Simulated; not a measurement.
# Molecular dynamics, with input and output: SiH4BrF (part 2 of 2)

The same run, continued: SiH4BrF; RKS PBE0-D4/def2-SVP.

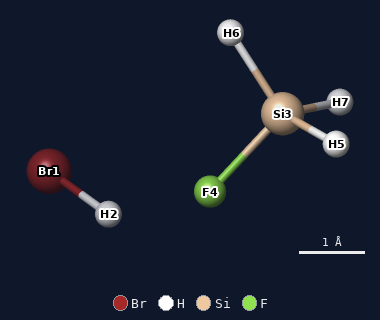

Fig. 1: The geometry at step 21 of the log (ball-and-stick view, seen at a tilt; atoms are numbered from 1 in the order of the input).

**Trajectory as extended XYZ, continued**
```
7
Properties=species:S:1:pos:R:3:forces:R:3 step=11 time_fs=11.0 energy=-80679.71321 temperature=121.1
Br    0.5537   -0.1116   -3.3491   -0.7218  -0.2378   0.7774
H    -0.4088   -0.4067   -2.2723    0.7423   0.2668  -0.6726
Si   -0.0238    0.0942    1.1786   -2.9836   0.7323  -0.7567
F    -0.9019   -0.3017   -0.2552    1.1789   0.4139   1.8817
H    -1.0043    0.1626    2.3867    0.5373  -0.4423  -0.8980
H     0.3767    1.5181    1.0913    0.4064  -0.0384  -0.3372
H     0.9998   -0.8833    1.3888    0.8405  -0.6946   0.0053
7
Properties=species:S:1:pos:R:3:forces:R:3 step=12 time_fs=12.0 energy=-80679.75389 temperature=154.3
Br    0.5556   -0.1115   -3.3480   -0.3707  -0.1328   0.3817
H    -0.3945   -0.4090   -2.2953    0.3888   0.1612  -0.2775
Si   -0.0263    0.0957    1.1802   -2.8401   0.4902  -0.9624
F    -0.9028   -0.3004   -0.2584    1.2130   0.4252   1.9449
H    -1.0049    0.1584    2.3745    0.4466  -0.3932  -0.7707
H     0.3904    1.5076    1.0779    0.4097   0.0743  -0.3076
H     0.9978   -0.8875    1.3970    0.7527  -0.6250  -0.0086
7
Properties=species:S:1:pos:R:3:forces:R:3 step=13 time_fs=13.0 energy=-80679.79373 temperature=195.5
Br    0.5572   -0.1114   -3.3468    0.1249   0.0233  -0.1648
H    -0.3766   -0.4102   -2.3219   -0.1099   0.0041   0.2682
Si   -0.0294    0.0974    1.1818   -2.4432   0.1295  -1.2289
F    -0.9034   -0.2991   -0.2607    1.2352   0.4316   1.9862
H    -1.0011    0.1495    2.3556    0.2699  -0.3293  -0.5376
H     0.4066    1.4974    1.0620    0.3994   0.1587  -0.2699
H     1.0030   -0.8967    1.4061    0.5237  -0.4180  -0.0533
7
Properties=species:S:1:pos:R:3:forces:R:3 step=14 time_fs=14.0 energy=-80679.80859 temperature=198.8
Br    0.5586   -0.1116   -3.3458    0.6453   0.1940  -0.7287
H    -0.3607   -0.4114   -2.3461   -0.6327  -0.1674   0.8315
Si   -0.0332    0.0991    1.1835   -1.8541  -0.2586  -1.5607
F    -0.9036   -0.2975   -0.2619    1.2388   0.4306   2.0015
H    -0.9950    0.1379    2.3320    0.0148  -0.2572  -0.2095
H     0.4251    1.4885    1.0433    0.3691   0.1954  -0.2204
H     1.0130   -0.9092    1.4153    0.2187  -0.1368  -0.1137
7
Properties=species:S:1:pos:R:3:forces:R:3 step=15 time_fs=15.0 energy=-80679.80271 temperature=184.1
Br    0.5601   -0.1120   -3.3451    1.0024   0.3150  -1.1064
H    -0.3524   -0.4135   -2.3629   -0.9907  -0.2889   1.2088
Si   -0.0377    0.1006    1.1848   -1.1698  -0.5636  -1.9200
F    -0.9029   -0.2959   -0.2621    1.2168   0.4205   1.9869
H    -0.9887    0.1242    2.3086   -0.2781  -0.1829   0.1579
H     0.4457    1.4819    1.0218    0.3059   0.1551  -0.1544
H     1.0245   -0.9231    1.4235   -0.0864   0.1448  -0.1729
7
Properties=species:S:1:pos:R:3:forces:R:3 step=16 time_fs=16.0 energy=-80679.79948 temperature=194.6
Br    0.5618   -0.1124   -3.3446    1.0517   0.3352  -1.1500
H    -0.3535   -0.4182   -2.3693   -1.0394  -0.3087   1.2517
Si   -0.0428    0.1016    1.1859   -0.4937  -0.7493  -2.2466
F    -0.9015   -0.2942   -0.2614    1.1692   0.4020   1.9414
H    -0.9855    0.1088    2.2884   -0.5470  -0.1120   0.4938
H     0.4699    1.4761    0.9991    0.2067   0.0584  -0.0736
H     1.0361   -0.9348    1.4291   -0.3476   0.3744  -0.2167
7
Properties=species:S:1:pos:R:3:forces:R:3 step=17 time_fs=17.0 energy=-80679.81416 temperature=218.6
Br    0.5637   -0.1127   -3.3444    0.7639   0.2427  -0.8396
H    -0.3634   -0.4273   -2.3644   -0.7492  -0.2148   0.9402
Si   -0.0483    0.1024    1.1863    0.0744  -0.8242  -2.4606
F    -0.8991   -0.2924   -0.2597    1.0945   0.3758   1.8549
H    -0.9889    0.0914    2.2725   -0.7245  -0.0455   0.7247
H     0.4970    1.4701    0.9770    0.0804  -0.0599   0.0165
H     1.0455   -0.9422    1.4310   -0.5395   0.5259  -0.2362
7
Properties=species:S:1:pos:R:3:forces:R:3 step=18 time_fs=18.0 energy=-80679.83900 temperature=262.4
Br    0.5659   -0.1131   -3.3443    0.2643   0.0742  -0.3131
H    -0.3795   -0.4401   -2.3502   -0.2462  -0.0442   0.4120
Si   -0.0540    0.1032    1.1857    0.4533  -0.8174  -2.4658
F    -0.8960   -0.2904   -0.2569    0.9934   0.3401   1.7222
H    -0.9997    0.0723    2.2634   -0.7445   0.0208   0.7739
H     0.5248    1.4638    0.9558   -0.0600  -0.1770   0.1091
H     1.0512   -0.9447    1.4308   -0.6602   0.6035  -0.2384
7
Properties=species:S:1:pos:R:3:forces:R:3 step=19 time_fs=19.0 energy=-80679.85783 temperature=282.7
Br    0.5681   -0.1134   -3.3442   -0.2636  -0.1109   0.2380
H    -0.3983   -0.4537   -2.3314    0.2858   0.1433  -0.1416
Si   -0.0596    0.1039    1.1839    0.5963  -0.7942  -2.2322
F    -0.8922   -0.2880   -0.2531    0.8660   0.2936   1.5446
H    -1.0172    0.0523    2.2624   -0.5896   0.0927   0.6243
H     0.5512    1.4544    0.9355   -0.1841  -0.2363   0.1921
H     1.0519   -0.9428    1.4288   -0.7107   0.6117  -0.2252
7
Properties=species:S:1:pos:R:3:forces:R:3 step=20 time_fs=20.0 energy=-80679.86421 temperature=280.6
Br    0.5703   -0.1139   -3.3441   -0.6755  -0.2607   0.6652
H    -0.4149   -0.4668   -2.3147    0.7012   0.2953  -0.5721
Si   -0.0647    0.1045    1.1810    0.5209  -0.7587  -1.8219
F    -0.8878   -0.2853   -0.2489    0.7168   0.2383   1.3300
H    -1.0396    0.0330    2.2683   -0.3052   0.1715   0.3316
H     0.5748    1.4418    0.9169   -0.2781  -0.2289   0.2592
H     1.0470   -0.9365    1.4240   -0.6801   0.5433  -0.1921
7
Properties=species:S:1:pos:R:3:forces:R:3 step=21 time_fs=21.0 energy=-80679.86139 temperature=265.2
Br    0.5725   -0.1143   -3.3441   -0.9224  -0.3558   0.9204
H    -0.4250   -0.4781   -2.3039    0.9501   0.3917  -0.8312
Si   -0.0693    0.1049    1.1774    0.3146  -0.6766  -1.3440
F    -0.8830   -0.2826   -0.2443    0.5559   0.1760   1.0856
H    -1.0648    0.0165    2.2770    0.0184   0.2509   0.0007
H     0.5957    1.4278    0.9012   -0.3481  -0.1837   0.3096
H     1.0367   -0.9255    1.4180   -0.5686   0.3974  -0.1411
7
Properties=species:S:1:pos:R:3:forces:R:3 step=22 time_fs=22.0 energy=-80679.85801 temperature=258.0
Br    0.5747   -0.1148   -3.3439   -1.0001  -0.3908   1.0027
H    -0.4257   -0.4860   -2.3003    1.0277   0.4270  -0.9180
Si   -0.0736    0.1052    1.1736    0.0467  -0.5441  -0.8707
F    -0.8780   -0.2796   -0.2391    0.3825   0.1071   0.8101
H    -1.0894    0.0029    2.2858    0.3108   0.3239  -0.2932
H     0.6128    1.4132    0.8888   -0.3900  -0.1023   0.3425
H     1.0216   -0.9109    1.4113   -0.3776   0.1792  -0.0735
7
Properties=species:S:1:pos:R:3:forces:R:3 step=23 time_fs=23.0 energy=-80679.85877 temperature=263.6
Br    0.5769   -0.1154   -3.3433   -0.9077  -0.3609   0.9118
H    -0.4164   -0.4887   -2.3042    0.9332   0.3959  -0.8317
Si   -0.0779    0.1053    1.1697   -0.2354  -0.3752  -0.4278
F    -0.8724   -0.2766   -0.2334    0.1913   0.0309   0.4992
H    -1.1109   -0.0085    2.2931    0.5400   0.3851  -0.5188
H     0.6247    1.3982    0.8800   -0.3986   0.0161   0.3587
H     1.0035   -0.8951    1.4036   -0.1228  -0.0921   0.0087
7
Properties=species:S:1:pos:R:3:forces:R:3 step=24 time_fs=24.0 energy=-80679.86203 temperature=267.5
Br    0.5790   -0.1158   -3.3424   -0.6323  -0.2594   0.6311
H    -0.3976   -0.4867   -2.3158    0.6540   0.2922  -0.5553
Si   -0.0822    0.1050    1.1659   -0.4728  -0.1829  -0.0390
F    -0.8663   -0.2738   -0.2274   -0.0132  -0.0479   0.1523
H    -1.1279   -0.0163    2.2951    0.6805   0.4282  -0.6448
H     0.6335    1.3837    0.8767   -0.3807   0.1555   0.3569
H     0.9840   -0.8810    1.3951    0.1644  -0.3857   0.0988
7
Properties=species:S:1:pos:R:3:forces:R:3 step=25 time_fs=25.0 energy=-80679.85693 temperature=256.9
Br    0.5809   -0.1163   -3.3414   -0.1705  -0.0841   0.1520
H    -0.3709   -0.4824   -2.3327    0.1872   0.1143  -0.0796
Si   -0.0863    0.1047    1.1621   -0.5943  -0.0020   0.2983
F    -0.8602   -0.2708   -0.2215   -0.2269  -0.1295  -0.2223
H    -1.1379   -0.0206    2.2913    0.7279   0.4524  -0.6725
H     0.6398    1.3706    0.8773   -0.3470   0.2957   0.3437
H     0.9668   -0.8706    1.3865    0.4235  -0.6468   0.1805
7
Properties=species:S:1:pos:R:3:forces:R:3 step=26 time_fs=26.0 energy=-80679.83504 temperature=235.3
Br    0.5827   -0.1168   -3.3404    0.4096   0.1419  -0.4627
H    -0.3414   -0.4768   -2.3499   -0.3977  -0.1144   0.5324
Si   -0.0904    0.1044    1.1580   -0.5117   0.0848   0.6177
F    -0.8544   -0.2679   -0.2155   -0.4548  -0.2194  -0.6297
H    -1.1404   -0.0218    2.2823    0.6869   0.4600  -0.6117
H     0.6428    1.3594    0.8794   -0.2958   0.4330   0.3236
H     0.9551   -0.8669    1.3794    0.5635  -0.7860   0.2304
7
Properties=species:S:1:pos:R:3:forces:R:3 step=27 time_fs=27.0 energy=-80679.80603 temperature=215.5
Br    0.5846   -0.1174   -3.3395    0.9448   0.3562  -1.0467
H    -0.3148   -0.4726   -2.3617   -0.9367  -0.3308   1.1141
Si   -0.0946    0.1044    1.1538   -0.1763   0.0603   0.9055
F    -0.8491   -0.2649   -0.2099   -0.6904  -0.3159  -1.0623
H    -1.1362   -0.0197    2.2671    0.5478   0.4511  -0.4499
H     0.6418    1.3522    0.8833   -0.2368   0.5388   0.3016
H     0.9483   -0.8723    1.3750    0.5475  -0.7596   0.2377
7
Properties=species:S:1:pos:R:3:forces:R:3 step=28 time_fs=28.0 energy=-80679.79238 temperature=213.2
Br    0.5869   -0.1180   -3.3388    1.2050   0.4671  -1.3477
H    -0.2966   -0.4726   -2.3632   -1.1989  -0.4429   1.4121
Si   -0.0991    0.1048    1.1496    0.4228  -0.0339   1.1387
F    -0.8443   -0.2619   -0.2047   -0.9247  -0.4166  -1.5046
H    -1.1262   -0.0146    2.2467    0.3061   0.4234  -0.1836
H     0.6378    1.3509    0.8898   -0.1934   0.5812   0.2814
H     0.9478   -0.8846    1.3735    0.3831  -0.5782   0.2036
7
Properties=species:S:1:pos:R:3:forces:R:3 step=29 time_fs=29.0 energy=-80679.80513 temperature=222.1
Br    0.5894   -0.1185   -3.3383    1.0314   0.4047  -1.1717
H    -0.2910   -0.4782   -2.3516   -1.0251  -0.3808   1.2323
Si   -0.1034    0.1053    1.1458    1.1919  -0.1416   1.3192
F    -0.8400   -0.2596   -0.1999   -1.1472  -0.5175  -1.9377
H    -1.1141   -0.0054    2.2241   -0.0046   0.3773   0.1546
H     0.6314    1.3554    0.8991   -0.1712   0.5533   0.2613
H     0.9520   -0.9026    1.3746    0.1249  -0.2954   0.1421
7
Properties=species:S:1:pos:R:3:forces:R:3 step=30 time_fs=30.0 energy=-80679.82025 temperature=247.9
Br    0.5921   -0.1190   -3.3380    0.5201   0.1993  -0.6071
H    -0.2965   -0.4892   -2.3284   -0.5119  -0.1747   0.6626
Si   -0.1069    0.1057    1.1425    1.9667  -0.2103   1.4630
F    -0.8367   -0.2574   -0.1957   -1.3444  -0.6117  -2.3327
H    -1.1025    0.0082    2.2032   -0.3307   0.3212   0.5049
H     0.6222    1.3653    0.9110   -0.1603   0.4655   0.2386
H     0.9563   -0.9249    1.3782   -0.1395   0.0108   0.0708
```

The run was set up as follows.

**Input file**
```yaml
crystal:
  periodic: [false, false, false]
  atoms:
    - {symbol: Br, position_ang: [0.532185, -0.112786, -3.360176]}
    - {symbol: H, position_ang: [-0.244214, -0.267400, -2.175299]}
    - {symbol: Si, position_ang: [-0.030291, 0.088722, 1.149367]}
    - {symbol: F, position_ang: [-0.855501, -0.300602, -0.177914]}
    - {symbol: H, position_ang: [-0.950488, -0.041487, 2.301468]}
    - {symbol: H, position_ang: [0.440496, 1.483442, 0.996473]}
    - {symbol: H, position_ang: [1.107913, -0.849991, 1.266082]}
basis:
  gaussian: {orbitals: def2-SVP}
hamiltonian: {xc: pbe0, dispersion: d4}
md: {n_steps: 30, timestep: 1.0, temperature: 500, ensemble: nvt_langevin, seed: 833, friction: 0.002, initial_velocities: maxwell_boltzmann}
```

Run as:
```bash
dft run in.yaml --threads 4 --pin off --events-out ev --progress --plain --max-ram 9574MiB
```

**Summary**

```tsv
quantity	value
outcome	finished
mean temperature over the second half	242 K
trajectory	30 steps, 30 fs
ensemble	nvt_langevin
temperature in the input	500 K
time step	1.0 fs
potential energy (last step)	−80679.8203 eV
mean-field energy (last step)	−80679.7460 eV
dispersion energy (last step)	−0.0743 eV
SCF solution under orbital rotations (last step)	stable
largest force (length of the vector) (last step)	2.761 eV/Å
dipole moment (last step)	2.39 D
hardware	4 threads of Intel Xeon @ 2.90GHz, 31 GiB of memory available, shared host
wall time	30 s (CPU time 1.7 min)
peak memory	0.45 GiB
```

**Remarks**

So short a trajectory is not equilibrated. The logged temperature at the start can lie below the typed one, since it is counted over all degrees of freedom. The mean temperature stays far from the 500 K of the thermostat over the second half: the run isn't equilibrated.
